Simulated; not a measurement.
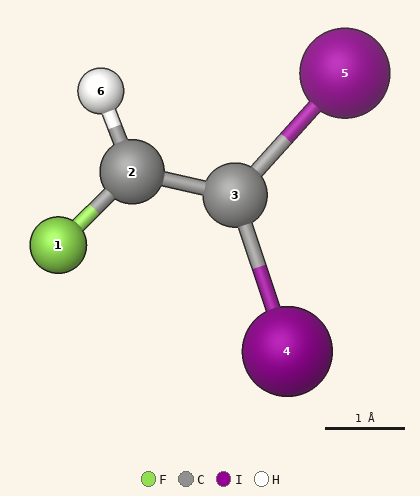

*The structure as given in the input (ball-and-stick view, seen at a tilt; atoms are numbered from 1 in the order of the input).*

**Geometry relaxation of C2HFI2**

System: C2HFI2, SMILES FC=C(I)I.
Method: RKS PBE-D4/def2-TZVP.

Figures and captions count atoms from 1; the log counts them from 0 in places.

## The input
```yaml
crystal:
  periodic: [false, false, false]
  atoms:
    - { symbol: F, position_ang: [0.092899, -1.307593, 1.347999] }
    - { symbol: C, position_ang: [0.209063, -0.111582, 0.765716] }
    - { symbol: C, position_ang: [-0.116563, 0.105016, -0.524819] }
    - { symbol: I, position_ang: [-0.842599, -1.455052, -1.729292] }
    - { symbol: I, position_ang: [0.105436, 2.031582, -1.343616] }
    - { symbol: H, position_ang: [0.593764, 0.673629, 1.437812] }
basis:
  gaussian: { orbitals: def2-TZVP }
hamiltonian:
  xc: pbe
  dispersion: d4
output:
  forces: true
relax:
  f_tol: 0.003
  max_steps: 120
```

Run on 1 thread of Arm Neoverse V1, 24 GiB of memory available, shared host.

Launched with:
```bash
dft run input.yaml --threads 1 --pin off --max-ram 2560MiB --backend cpu --events-out ev --progress --plain --runs-dir out
```

## The program's output
```
The last accepted step is kept in [file] (removed where the run ends without a failure and the disk answers)
Engine: dft, aarch64-unknown-linux-gnu
Functional definition: PBE
  parameter kappa = 0.804
  parameter beta = 0.06672455060314922
  exchange = pbe_x(kappa = kappa, mu = beta*pi^2/3)
  correlation = pbe_c(beta = beta)
1294 factors; their error is unknown
mean field evaluation 1: about -20993.1944 eV, gradient 6.8e1 eV
mean field evaluation 2: about -20921.4801 eV, gradient 1.6e2 eV
mean field evaluation 4: about -21004.1327 eV, gradient 1.3e1 eV
mean field evaluation 8: about -21004.3523 eV, gradient 1.4e-1 eV
mean field evaluation 16: about -21004.3228 eV, gradient 5.5e-3 eV
mean field -21004.32284910 eV, -771.8946274630 hartree, gradient 2.0e-5 eV, S^2 0.000000; 0 other end points of the search recorded, 0 dependent functions left out
the calculation of the forces begins
reference -21004.32288279 eV, -771.8946287011 hartree; 36, 36 occupied and 163, 163 virtual orbitals, 1294 factors
relax step   1: F+E_penalty+E_count = -21004.54228270 eV  Δ(F+E_penalty+E_count) = +0.000e0 eV  max|allowed force component| = 7.449e-1 eV/Å  Δτ_max = 0.0000 Å  (32 SCF iters, accepted)
these checks for a lower state are left out or cut short: starts, cluster_reference, orbital_swaps, neighbouring_geometries, increment
1294 factors; their error is unknown
mean field -21004.33188639 eV, -771.8949595773 hartree, gradient 2.7e-5 eV, S^2 0.000000; 0 other end points of the search recorded, 0 dependent functions left out
the calculation of the forces begins
reference -21004.33191991 eV, -771.8949608091 hartree; 36, 36 occupied and 163, 163 virtual orbitals, 1294 factors
relax step   2: F+E_penalty+E_count = -21004.55278311 eV  Δ(F+E_penalty+E_count) = -1.050e-2 eV  max|allowed force component| = 3.090e-1 eV/Å  Δτ_max = 0.0293 Å  (34 SCF iters, accepted)
these checks for a lower state are left out or cut short: starts, cluster_reference, orbital_swaps, neighbouring_geometries, increment
1294 factors; their error is unknown
mean field evaluation 32: about -21004.3335 eV, gradient 1.2e-4 eV
mean field -21004.33348982 eV, -771.8950185022 hartree, gradient 2.7e-5 eV, S^2 0.000000; 0 other end points of the search recorded, 0 dependent functions left out
the calculation of the forces begins
reference -21004.33352332 eV, -771.8950197335 hartree; 36, 36 occupied and 163, 163 virtual orbitals, 1294 factors
relax step   3: F+E_penalty+E_count = -21004.55424279 eV  Δ(F+E_penalty+E_count) = -1.460e-3 eV  max|allowed force component| = 1.131e-1 eV/Å  Δτ_max = 0.0068 Å  (36 SCF iters, accepted)
these checks for a lower state are left out or cut short: starts, cluster_reference, orbital_swaps, neighbouring_geometries, increment
1294 factors; their error is unknown
mean field -21004.33380769 eV, -771.8950301838 hartree, gradient 2.7e-5 eV, S^2 0.000000; 0 other end points of the search recorded, 0 dependent functions left out
the calculation of the forces begins
reference -21004.33384120 eV, -771.8950314154 hartree; 36, 36 occupied and 163, 163 virtual orbitals, 1294 factors
relax step   4: F+E_penalty+E_count = -21004.55447648 eV  Δ(F+E_penalty+E_count) = -2.337e-4 eV  max|allowed force component| = 2.198e-2 eV/Å  Δτ_max = 0.0025 Å  (36 SCF iters, accepted)
these checks for a lower state are left out or cut short: starts, cluster_reference, orbital_swaps, neighbouring_geometries, increment
1294 factors; their error is unknown
mean field -21004.33385837 eV, -771.8950320463 hartree, gradient 2.7e-5 eV, S^2 0.000000; 0 other end points of the search recorded, 0 dependent functions left out
the calculation of the forces begins
reference -21004.33389189 eV, -771.8950332781 hartree; 36, 36 occupied and 163, 163 virtual orbitals, 1294 factors
relax step   5: F+E_penalty+E_count = -21004.55453908 eV  Δ(F+E_penalty+E_count) = -6.260e-5 eV  max|allowed force component| = 9.471e-3 eV/Å  Δτ_max = 0.0035 Å  (37 SCF iters, accepted)
these checks for a lower state are left out or cut short: starts, cluster_reference, orbital_swaps, neighbouring_geometries, increment
1294 factors; their error is unknown
mean field -21004.33386017 eV, -771.8950321123 hartree, gradient 2.7e-5 eV, S^2 0.000000; 0 other end points of the search recorded, 0 dependent functions left out
the calculation of the forces begins
reference -21004.33389369 eV, -771.8950333441 hartree; 36, 36 occupied and 163, 163 virtual orbitals, 1294 factors
relax step   6: F+E_penalty+E_count = -21004.55454031 eV  Δ(F+E_penalty+E_count) = -1.229e-6 eV  max|allowed force component| = 2.967e-3 eV/Å  Δτ_max = 0.0002 Å  (37 SCF iters, accepted)
1294 factors; their error is unknown
mean field evaluation 64: about -20992.8442 eV, gradient 6.9e1 eV
```

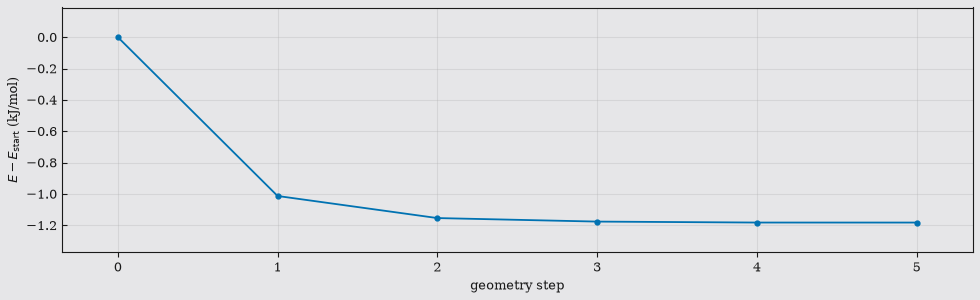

*Progress of the relaxation, step by step (the first geometry is step 0 here and step 1 in the log).*

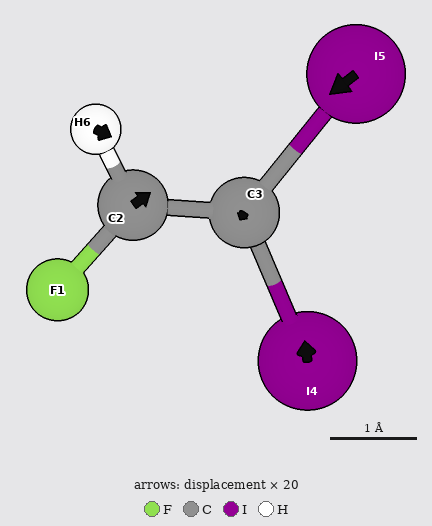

*The starting structure with the displacements as black arrows, magnified 20 times (ball-and-stick view, seen at a tilt). The two geometries are laid on each other by the best rigid fit.*

The energy falls by 1.18 kJ/mol in 5 geometry steps. Largest force component: 0.74 eV/Å at the start, 0.003 eV/Å at the end. The atom that moves furthest after the best rigid fit is I5 (0.020 Å). By element the largest moves are I 0.020 Å, C 0.013 Å, H 0.011 Å, F 0.002 Å. Distances before and after: C3–I4 2.100 → 2.084 Å, C3–I5 2.105 → 2.091 Å, C2–H6 1.103 → 1.091 Å, C2–C3 1.348 → 1.337 Å. (Atoms are counted from 1 in the order of the input.)

```
mean field -21004.33386017 eV, -771.8950321123 hartree, gradient 2.7e-5 eV, S^2 0.000000; 1 other end points of the search recorded, 0 dependent functions left out
the calculation of the forces begins
reference -21004.33389369 eV, -771.8950333441 hartree; 36, 36 occupied and 163, 163 virtual orbitals, 1294 factors
Total energy: -21004.55457383 eV, -771.9031431897 hartree
Atom 0 at     0.093384    -1.305624     1.348186 Å, force    -0.000012    -0.002096     0.001566 eV/Å
Atom 1 at     0.209090    -0.101441     0.757526 Å, force     0.000511     0.000939     0.000676 eV/Å
Atom 2 at    -0.117421     0.099679    -0.523388 Å, force    -0.000561     0.001296    -0.002967 eV/Å
Atom 3 at    -0.838274    -1.443279    -1.724223 Å, force    -0.000057    -0.000120     0.000049 eV/Å
Atom 4 at     0.105082     2.015409    -1.331502 Å, force     0.000060    -0.000438     0.000464 eV/Å
Atom 5 at     0.590139     0.671256     1.427201 Å, force     0.000059     0.000419     0.000212 eV/Å
Dipole moment:     0.053040     0.167908     0.043780 e Å
```

## Trajectory as extended XYZ (Å, eV, eV/Å), 6 frames, from step=1 to step=6
```
6
Properties=species:S:1:pos:R:3:forces:R:3 step=1 energy=-21004.54228
F     0.0929   -1.3076    1.3480   -0.0318  -0.2754   0.1169
C     0.2091   -0.1116    0.7657    0.0351   0.7449  -0.4900
C    -0.1166    0.1050   -0.5248    0.0612  -0.1436   0.3266
I    -0.8426   -1.4551   -1.7293    0.0816   0.1959   0.1186
I     0.1054    2.0316   -1.3436   -0.0229  -0.2533   0.1292
H     0.5938    0.6736    1.4378   -0.1232  -0.2685  -0.2013
6
Properties=species:S:1:pos:R:3:forces:R:3 step=2 energy=-21004.55278
F     0.0949   -1.3024    1.3508   -0.0165  -0.1819   0.0922
C     0.2087   -0.1058    0.7596    0.0231   0.3090  -0.1734
C    -0.1181    0.0976   -0.5241    0.0284  -0.0911   0.1714
I    -0.8391   -1.4399   -1.7298   -0.0083  -0.0289  -0.0047
I     0.1053    2.0087   -1.3252    0.0109   0.0986  -0.0436
H     0.5903    0.6777    1.4226   -0.0376  -0.1057  -0.0420
6
Properties=species:S:1:pos:R:3:forces:R:3 step=3 energy=-21004.55424
F     0.0937   -1.3056    1.3492   -0.0043  -0.0479   0.0257
C     0.2085   -0.1042    0.7580    0.0096   0.1131  -0.0631
C    -0.1174    0.0998   -0.5234   -0.0014  -0.0487   0.0365
I    -0.8381   -1.4429   -1.7240   -0.0052  -0.0066  -0.0125
I     0.1060    2.0149   -1.3279    0.0016   0.0201  -0.0111
H     0.5893    0.6741    1.4219   -0.0003  -0.0300   0.0245
6
Properties=species:S:1:pos:R:3:forces:R:3 step=4 energy=-21004.55448
F     0.0937   -1.3060    1.3501    0.0025   0.0034  -0.0029
C     0.2095   -0.1029    0.7578   -0.0065   0.0203  -0.0127
C    -0.1174    0.0992   -0.5228   -0.0049  -0.0180  -0.0119
I    -0.8386   -1.4428   -1.7255    0.0017   0.0031   0.0044
I     0.1055    2.0154   -1.3300    0.0001  -0.0012   0.0011
H     0.5894    0.6730    1.4241    0.0071  -0.0077   0.0220
6
Properties=species:S:1:pos:R:3:forces:R:3 step=5 energy=-21004.55454
F     0.0935   -1.3058    1.3482    0.0006   0.0060  -0.0024
C     0.2091   -0.1014    0.7575   -0.0023  -0.0030  -0.0059
C    -0.1174    0.0998   -0.5236    0.0018  -0.0033   0.0095
I    -0.8383   -1.4433   -1.7242   -0.0002  -0.0006  -0.0008
I     0.1051    2.0154   -1.3315    0.0002   0.0020  -0.0008
H     0.5900    0.6714    1.4272    0.0000  -0.0010   0.0004
6
Properties=species:S:1:pos:R:3:forces:R:3 step=6 energy=-21004.55454
F     0.0934   -1.3056    1.3482    0.0000  -0.0021   0.0016
C     0.2091   -0.1014    0.7575    0.0005   0.0009   0.0007
C    -0.1174    0.0997   -0.5234   -0.0006   0.0013  -0.0030
I    -0.8383   -1.4433   -1.7242   -0.0001  -0.0001   0.0000
I     0.1051    2.0154   -1.3315    0.0001  -0.0004   0.0005
H     0.5901    0.6713    1.4272    0.0001   0.0004   0.0002
```

## Key numbers

- outcome: converged
- total energy: −21004.5546 eV
- mean-field energy: −21004.3339 eV
- largest force (length of the vector) at the end: 0.003 eV/Å
- wall time: 62 s
- peak memory: 0.25 GiB
